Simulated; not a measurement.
Mo: single-point calculation

- system: Mo (1 atom in the cell)
- method: DFT, PBE, PAW with the program's default frozen-core files, scalar-relativistic, no spin polarisation

Its volume is 0.91 times that of the source entry. It belongs to a series of runs on one base structure; here: volume scaled by 0.908, to set the pressure. Figures and captions count atoms from 1; the log counts them from 0 in places.

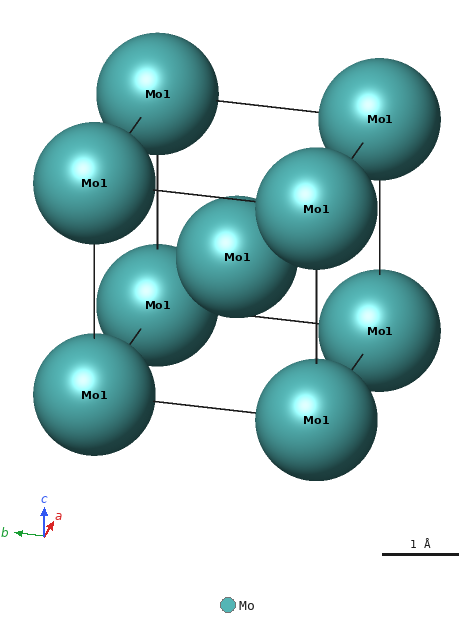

**Figure 1.** The input geometry (spheres-only view of the cell 2 times as large as that of the calculation, set on its symmetry axes, seen at an oblique angle; atoms are numbered from 1 in the order of the input).

## Input
```yaml
crystal:
  lattice:
    - [-1.5302490225, 1.5302490225, 1.5302490225]
    - [1.5302490225, -1.5302490225, 1.5302490225]
    - [1.5302490225, 1.5302490225, -1.5302490225]
  atoms:
    - { symbol: Mo, position: [0.0, 0.0, 0.0] }
kpoints:
  mp_grid: { grid: [18, 18, 18] }
scf:
  occupations: { method: fermi_dirac, width: 0.05 }
hamiltonian:
  xc: pbe
  pseudopotentials: { kind: paw }
output:
  forces: true
  stress: true
  eigenvalues: true
```

Hardware: 1 thread of Arm Neoverse V1, 24 GiB of memory available, shared host.

Launch command:
```bash
dft run input.yaml --threads 1 --pin off --max-ram 3584MiB --backend cpu --events-out ev --progress --plain --runs-dir out
```

## Log
```
Engine: dft, aarch64-unknown-linux-gnu
Pseudopotentials: kind: paw
Pseudopotential: Mo, paw, valence charge 14, recommended cutoff 420 eV (normal), Mo.paw
Functional definition: PBE
  parameter kappa = 0.804
  parameter beta = 0.06672455060314922
  exchange = pbe_x(kappa = kappa, mu = beta*pi^2/3)
  correlation = pbe_c(beta = beta)
Crystal: 1 atoms, lattice volume = 14.333 Å³
Basis set: ecut = 420 eV, 321 PW (Γ), exchange–correlation on 36×36×36 points (8 copies of the dense FFT grid, shifted against one another)
Bands: 11, of which v1, the nominal top of the filled ones, is band 7 counted from 1 (6 counted from 0)
Symmetry: 48 space group operations
Space group: Im-3m (ITA 229), of the structure as read, at distance tolerance 2.4e-5 Å
k-points: 195 of 5832
Non-local potential: Mo, projectors of the file, l = 0: 3, l = 1: 2, l = 2: 2, l = 3: 1
PAW form: soft (Blöchl's): semilocal exchange-correlation on the pseudo side does not see the compensation charge
PAW one-centre angular grid: Mo, 590 points (default); XC on 64 Gauss nodes
Initial density: superposition of atomic densities (neutral atoms: chi_scale 0, normalization atom), corrected by the library's trained network
Initial wavefunctions: pseudopotential atomic-orbital guess
Functional: x = pbe(κ = 0.804, μ = 0.2195149727645171), c = pbe(β = 0.06672455060314922)
SCF iter   1: F=—  HF=-4955.894031 eV  |F-HF|=—  |Δ(HF+E_count)|=         —  Δρ=4.21e-3  dr2=9.35e-4  ethr=1.77e-3  ⟨swp⟩=5.0  Hψ=12649  notcnv=0
preconditioner: auto → none  [metal: Δε(μ)=0.063 eV  Ē_g=9.085 eV  σ=0.050 eV  W_gap=0.30  n_scr=0 (ndim 8)  ℏωp=24.0 eV  f_vac=0.000  D(μ)=0.42/eV (n_scr^D=0)]
SCF iter   2: F=—  HF=-4955.893931 eV  |F-HF|=—  |Δ(HF+E_count)|=   1.00e-4  Δρ=2.04e-3  dr2=1.84e-4  ethr=6.68e-6  ⟨swp⟩=1.9  Hψ=4206  notcnv=0
SCF iter   3: F=—  HF=-4955.893926 eV  |F-HF|=—  |Δ(HF+E_count)|=   4.52e-6  Δρ=3.07e-4  dr2=1.00e-5  ethr=1.31e-6  ⟨swp⟩=1.9  Hψ=3300  notcnv=0
SCF iter   4: F=—  HF=-4955.893919 eV  |F-HF|=—  |Δ(HF+E_count)|=   6.72e-6  Δρ=5.12e-5  dr2=1.23e-7  ethr=7.17e-8  ⟨swp⟩=3.0  Hψ=3468  notcnv=0
iter 5 did not close the SCF: its close was put off for the readings that it lacked (scf_convergence_deferred on its scf_iter line)
SCF iter   5: F=-4955.893919 eV  HF=-4955.893919 eV  |F-HF|=1.27e-8  |Δ(HF+E_count)|=   9.36e-9  Δρ=1.83e-5  dr2=1.80e-8  ethr=8.78e-10  ⟨swp⟩=2.0  Hψ=3504  notcnv=0
SCF iter   6: F=-4955.893919 eV  HF=-4955.893919 eV  |F-HF|=9.86e-10  |Δ(HF+E_count)|=   6.60e-9  Δρ=5.78e-6  dr2=1.54e-9  ethr=1.29e-10  ⟨swp⟩=1.9  Hψ=6973  notcnv=0
SCF 1 converged in 6 iterations: F = -4955.893919 eV  dr2 = 1.54e-9
  greatest PAW one-centre occupation: 0.998 electrons in one spin orbital (limit 2), on the Mo atom at site 0 (counted from 0), in its partial waves of l = 0
SCF converged after 6 iterations
Free energy (F): -4955.893919 eV
Harris-Foulkes:  -4955.893919 eV  (|F-HF|=9.86e-10)
Internal energy: -4955.890004 eV  (E = F + TS)
E sigma→0 (E₀):  -4955.891962 eV
Entropy (-TS):   -0.003915 eV (-3.915 meV/atom)
Fermi energy:    23.355273 eV
--- Per-component energies (eV) ---
  E_band       = -25.317995
  E_kinetic    = 445.287925
  E_local      = -721.214907  (includes V_loc(G=0)·N_el)
  E_nonlocal   = 143.275739
  E_hartree    = 241.481690
  E_xc         = -185.007221
  E_vxc        = -231.067741  (∫ρ·V_xc dr)
  E_paw        = -3201.698870  (= ΣΔE_a)
  E_vpaw       = -144.561593  (= ΣTr[D̂ρ^β])
  E_aug_tail   = 0.000045  (compensation charges beyond the density's cutoff)
  E_ewald      = -1678.014405
  E_smearing   = -0.003915  (= −TS)
  E_closure    = -0.000000  (closes the sum)
  Σ components = -4955.893919   (vs F -4955.893919, Δ=0.00e0)
--- Forces (eV/Å), atoms counted from 1 ---
  atom   1  Mo     0.00000000    -0.00000000     0.00000000
  max |Σ_I F_I| component: 1.90e-32 eV/Å
--- Stress (GPa, compression-positive) ---
       30.863814       0.000000      -0.000000
        0.000000      30.863814      -0.000000
       -0.000000       0.000000      30.863814
  P = ⅓ Tr σ = 30.8638 GPa (308.638 kbar)
--- Band table (eV; the first three rows and the last of 195) ---
  k-point 0: bands = ["-38.0010", "-11.0301", "-11.0301", "-11.0301", "15.8304", "21.7719", "21.7719", "21.7719", "25.1295", "25.1295", "38.1075"]
  k-point 1: bands = ["-37.9901", "-11.0900", "-11.0482", "-11.0306", "15.9819", "21.6831", "21.7577", "21.9163", "24.9917", "25.1307", "38.2285"]
  k-point 2: bands = ["-37.9585", "-11.2609", "-11.1001", "-11.0322", "16.4104", "21.4371", "21.6962", "22.3435", "24.6937", "25.1407", "38.5283"]
  k-point 194: bands = ["-37.3695", "-12.2760", "-12.2760", "-12.2760", "17.1761", "17.1761", "27.8079", "27.8079", "27.8079", "33.0773", "33.0773"]
```

## Summary

```csv
quantity,value
outcome,converged
space group (tolerance 0.01 Å),Im-3m (229)
electrons treated,14
free energy,−4955.8939 eV
Fermi energy,23.355 eV
pressure,30.86 GPa
largest force (length of the vector),under 0.001 eV/Å
wall time,2.1 s
peak memory,0.29 GiB
```

The cell is under a pressure of 31 GPa at this level, so it is not at its equilibrium volume.
